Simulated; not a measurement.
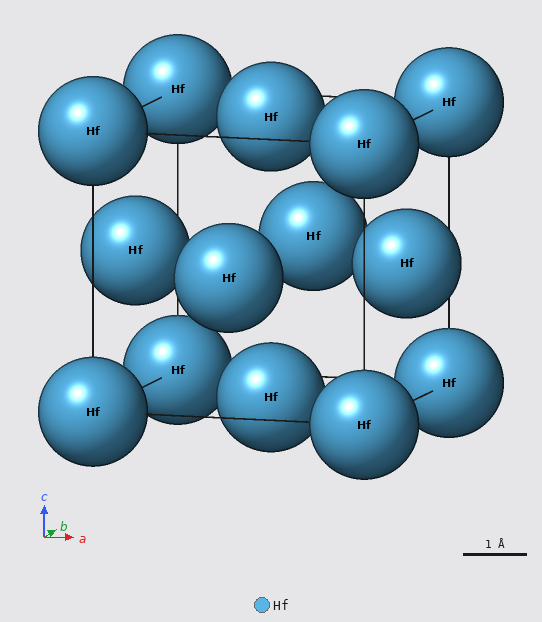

**Figure 1.** The input geometry (spheres-only view of the cell 4 times as large as that of the calculation, set on its symmetry axes, seen at an oblique angle).

## Hf: single-point calculation

System: Hf (Fm-3m, 1 atom in the cell).
Method: DFT, PBE, PAW with the program's default frozen-core files, scalar-relativistic, no spin polarisation.

It belongs to a series of runs on one base structure; here: volume scaled by 1.017, to set the pressure.

## Input
```yaml
crystal:
  lattice:
    - [0.0, 2.2562049166, 2.2562049166]
    - [2.2562049166, 0.0, 2.2562049166]
    - [2.2562049166, 2.2562049166, 0.0]
  atoms:
    - { symbol: Hf, position: [0.0, 0.0, 0.0] }
kpoints:
  mp_grid: { grid: [15, 15, 15] }
scf:
  occupations: { method: fermi_dirac, width: 0.1 }
hamiltonian:
  xc: pbe
  pseudopotentials: { kind: paw }
output:
  forces: true
  stress: true
  eigenvalues: true
  write_density: true
  write_potential: true
  elf: true
  volumetric_format: npy
```

Run as:
```bash
dft run input.yaml --threads 1 --pin off --max-ram 3584MiB --backend cpu --events-out ev --progress --plain --runs-dir out
```

## Log
```
Engine: dft, x86_64-unknown-linux-gnu
Pseudopotentials: kind: paw
Pseudopotential: Hf, paw, valence charge 26, recommended cutoff 420 eV (normal), Hf.paw
Functional definition: PBE
  parameter kappa = 0.804
  parameter beta = 0.06672455060314922
  exchange = pbe_x(kappa = kappa, mu = beta*pi^2/3)
  correlation = pbe_c(beta = beta)
Crystal: 1 atoms, lattice volume = 22.970 Å³
Basis set: ecut = 420 eV, 459 PW (Γ), exchange–correlation on 48×48×48 points (8 copies of the dense FFT grid, shifted against one another)
Bands: 17, of which v1, the nominal top of the filled ones, is band 13 counted from 1 (12 counted from 0)
Symmetry: 48 space group operations
Space group: Fm-3m (ITA 225), of the structure as read, at distance tolerance 2.8e-5 Å
k-points: 120 of 3375
Non-local potential: Hf, projectors of the file, l = 0: 3, l = 1: 2, l = 2: 2, l = 3: 3
PAW form: soft (Blöchl's): semilocal exchange-correlation on the pseudo side does not see the compensation charge
PAW one-centre angular grid: Hf, 590 points (default); XC on 64 Gauss nodes
Initial density: superposition of atomic densities (neutral atoms: chi_scale 0, normalization atom), corrected by the library's trained network
Initial wavefunctions: pseudopotential atomic-orbital guess
Functional: x = pbe(κ = 0.804, μ = 0.2195149727645171), c = pbe(β = 0.06672455060314922)
SCF iter   1: F=—  HF=-15721.313571 eV  |F-HF|=—  |Δ(HF+E_count)|=         —  Δρ=2.00e-3  dr2=4.38e-4  ethr=1.77e-3  ⟨swp⟩=4.7  Hψ=8572  notcnv=0
preconditioner: auto → Kerker (q_TF=auto, 2.785 Å⁻¹)  [metal: Δε(μ)=0.026 eV  Ē_g=18.461 eV  σ=0.100 eV  W_gap=0.07  n_scr=14 (ndim 8)  ℏωp=38.0 eV  f_vac=0.000  D(μ)=1.47/eV (n_scr^D=14)]
SCF iter   2: F=—  HF=-15721.313625 eV  |F-HF|=—  |Δ(HF+E_count)|=   5.38e-5  Δρ=1.26e-3  dr2=1.94e-4  ethr=1.68e-6  ⟨swp⟩=2.5  Hψ=4481  notcnv=0
SCF iter   3: F=—  HF=-15721.313723 eV  |F-HF|=—  |Δ(HF+E_count)|=   9.73e-5  Δρ=1.39e-4  dr2=2.84e-6  ethr=7.45e-7  ⟨swp⟩=2.0  Hψ=3412  notcnv=0
SCF iter   4: F=—  HF=-15721.313710 eV  |F-HF|=—  |Δ(HF+E_count)|=   1.22e-5  Δρ=1.27e-4  dr2=2.15e-6  ethr=1.09e-8  ⟨swp⟩=2.9  Hψ=4017  notcnv=0
SCF iter   5: F=—  HF=-15721.313710 eV  |F-HF|=—  |Δ(HF+E_count)|=   4.22e-8  Δρ=4.61e-5  dr2=2.74e-7  ethr=8.25e-9  ⟨swp⟩=2.3  Hψ=2840  notcnv=0
SCF iter   6: F=-15721.313711 eV  HF=-15721.313711 eV  |F-HF|=2.30e-8  |Δ(HF+E_count)|=   2.57e-7  Δρ=9.76e-6  dr2=1.27e-8  ethr=3.85e-10  ⟨swp⟩=9.8  Hψ=15966  notcnv=0
SCF 1 converged in 6 iterations: F = -15721.313711 eV  dr2 = 1.27e-8
  Residual-converged pass: ⟨swp⟩=1.0  Hψ=2521  notcnv=0  max |occ|·‖R‖ = 7.1e-9 eV (tolerance 1.0e-8 eV)  dr2=1.27e-8  dr2_onsite=7.73e-8  max |Δocc| = 1.3e-10
  greatest PAW one-centre occupation: 0.998 electrons in one spin orbital (limit 2), on the Hf atom at site 0 (counted from 0), in its partial waves of l = 0
```

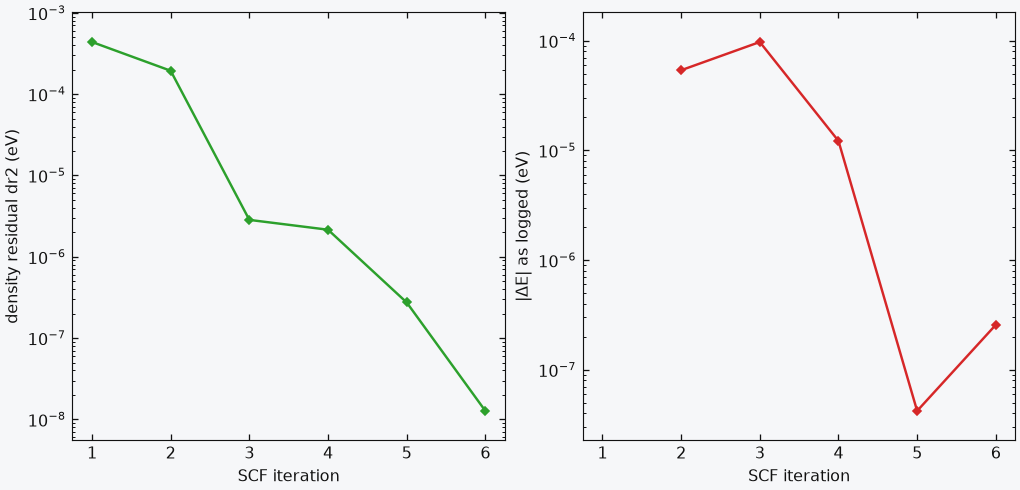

**Figure 2.** Convergence of the self-consistent field: density residual dr2 and size of the energy change against the SCF iteration. The residual falls at every step.

```
SCF converged after 6 iterations
Free energy (F): -15721.313711 eV
Harris-Foulkes:  -15721.313711 eV  (|F-HF|=2.30e-8)
Internal energy: -15721.264740 eV  (E = F + TS)
E sigma→0 (E₀):  -15721.289225 eV
Entropy (-TS):   -0.048971 eV (-48.971 meV/atom)
Fermi energy:    19.161516 eV
--- Per-component energies (eV) ---
  E_band       = 20.413997
  E_kinetic    = 423.361916
  E_local      = -5139.975097  (includes V_loc(G=0)·N_el)
  E_nonlocal   = -1244.479687
  E_hartree    = 2412.352673
  E_xc         = -299.747892
  E_vxc        = -265.716474  (∫ρ·V_xc dr)
  E_paw        = -6927.549574  (= ΣΔE_a)
  E_vpaw       = 1422.523928  (= ΣTr[D̂ρ^β])
  E_aug_tail   = -0.000001  (compensation charges beyond the density's cutoff)
  E_ewald      = -4945.227077
  E_smearing   = -0.048971  (= −TS)
  E_closure    = -0.000000  (closes the sum)
  Σ components = -15721.313711   (vs F -15721.313711, Δ=0.00e0)
--- Forces (eV/Å), atoms counted from 1 ---
  atom   1  Hf     0.00000000    -0.00000000     0.00000000
  max |Σ_I F_I| component: 4.77e-31 eV/Å
--- Stress (GPa, compression-positive) ---
       -1.668451       0.000000      -0.000000
        0.000000      -1.668451       0.000000
        0.000000       0.000000      -1.668451
  P = ⅓ Tr σ = -1.6685 GPa (-16.685 kbar)
--- Band table (eV; the first three rows and the last of 120) ---
  k-point 0: bands = ["-42.6287", "-10.9266", "-10.9266", "-10.9266", "7.4049", "7.4227", "7.4227", "7.4227", "7.4907", "7.4907", "7.4907", "12.0412", "20.5395", "20.5395", "20.5395", "23.2390", "23.2390"]
  k-point 1: bands = ["-42.6264", "-10.9607", "-10.9309", "-10.9309", "7.4070", "7.4222", "7.4243", "7.4243", "7.4878", "7.4878", "7.4908", "12.1918", "20.3875", "20.6128", "20.6128", "23.1614", "23.1614"]
  k-point 2: bands = ["-42.6196", "-11.0560", "-10.9433", "-10.9433", "7.4116", "7.4221", "7.4287", "7.4287", "7.4799", "7.4799", "7.4911", "12.6261", "20.0092", "20.7891", "20.7891", "23.0099", "23.0099"]
  k-point 119: bands = ["-42.5557", "-11.4322", "-11.3985", "-11.1956", "7.4304", "7.4321", "7.4405", "7.4496", "7.4509", "7.4572", "7.4784", "17.4481", "18.4945", "18.9752", "21.6975", "25.6999", "27.3385"]
```

## File rho_z.tsv
```
# z_ang	rho[e/angstrom^3]
# format = dft-planar-average/11
# lattice	0.000000000	2.256204917	2.256204917
# lattice	2.256204917	0.000000000	2.256204917
# lattice	2.256204917	2.256204917	0.000000000
# sites	1
# site	72	0.000000000	0.000000000	0.000000000
0.000000	3.093721e0
0.132948	2.948027e0
0.265896	2.553288e0
0.398844	2.016863e0
0.531793	1.464250e0
0.664741	9.923647e-1
0.797689	6.461188e-1
0.930637	4.232130e-1
1.063585	2.951586e-1
1.196533	2.283854e-1
1.329481	1.963475e-1
1.462430	1.825414e-1
1.595378	1.787415e-1
1.728326	1.825414e-1
1.861274	1.963475e-1
1.994222	2.283854e-1
2.127170	2.951586e-1
2.260119	4.232130e-1
2.393067	6.461188e-1
2.526015	9.923647e-1
2.658963	1.464250e0
2.791911	2.016863e0
2.924859	2.553288e0
3.057807	2.948027e0
```

## File v_z.tsv
```
# z_ang	v_es[eV]	v_tot[eV]
# format = dft-planar-average/11
# xc	pbe
# density_cutoff_ev	1680
# datasets	Hf=:simpson_from_first_knot:soft
# lattice	0.000000000	2.256204917	2.256204917
# lattice	2.256204917	0.000000000	2.256204917
# lattice	2.256204917	2.256204917	0.000000000
# sites	1
# site	72	0.000000000	0.000000000	0.000000000
0.000000	5.519906e0	-9.062474e0
0.132948	5.667296e0	-8.754601e0
0.265896	6.133153e0	-7.840804e0
0.398844	6.974441e0	-6.342682e0
0.531793	8.248756e0	-4.310813e0
0.664741	9.950972e0	-1.857318e0
0.797689	1.195481e1	8.482052e-1
0.930637	1.401794e1	3.551316e0
1.063585	1.588298e1	5.952069e0
1.196533	1.734511e1	7.803273e0
1.329481	1.834362e1	9.020853e0
1.462430	1.892567e1	9.665789e0
1.595378	1.911627e1	9.854940e0
1.728326	1.892567e1	9.665789e0
1.861274	1.834362e1	9.020853e0
1.994222	1.734511e1	7.803273e0
2.127170	1.588298e1	5.952069e0
2.260119	1.401794e1	3.551316e0
2.393067	1.195481e1	8.482052e-1
2.526015	9.950972e0	-1.857318e0
2.658963	8.248756e0	-4.310813e0
2.791911	6.974441e0	-6.342682e0
2.924859	6.133153e0	-7.840804e0
3.057807	5.667296e0	-8.754601e0
```

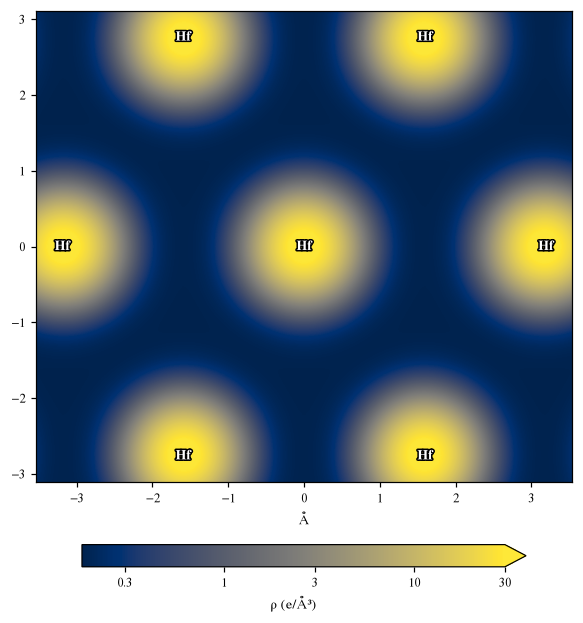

**Figure 3.** Valence electron density on the (111) plane of the conventional cell. The section cuts through Hf sites. Hf–Hf (3.19 Å): ρ is about 0.19 e/Å³ halfway. Away from the nuclei the density in this plane falls to 0.18 e/Å³ at its lowest. The fields are those of the smooth PAW valence density.

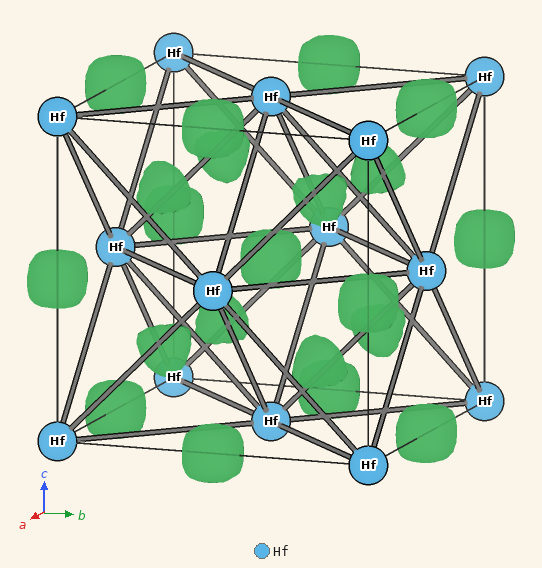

**Figure 4.** Isosurface of the ELF at 0.6 (green), seen slightly off an axis. Core shells and regions of very low density are left out. Sticks mark near contacts. The outline is the cell set on symmetry axes. Profiles from the grid: Hf–Hf (3.19 Å): the ELF is about 0.25 at the midpoint; no localised pair between them.

## Key numbers

```tsv
quantity	value
outcome	converged
space group (tolerance 0.01 Å)	Fm-3m (225)
electrons treated	26
free energy	−15721.3137 eV
Fermi energy	19.162 eV
pressure	−1.67 GPa
largest force (length of the vector)	under 0.001 eV/Å
hardware	1 thread of Intel Xeon (Sapphire Rapids), 64 GiB of memory available, shared host
wall time	2.8 s
peak memory	0.38 GiB
```

## Remarks

Spin–orbit coupling is left out, which matters for Hf.
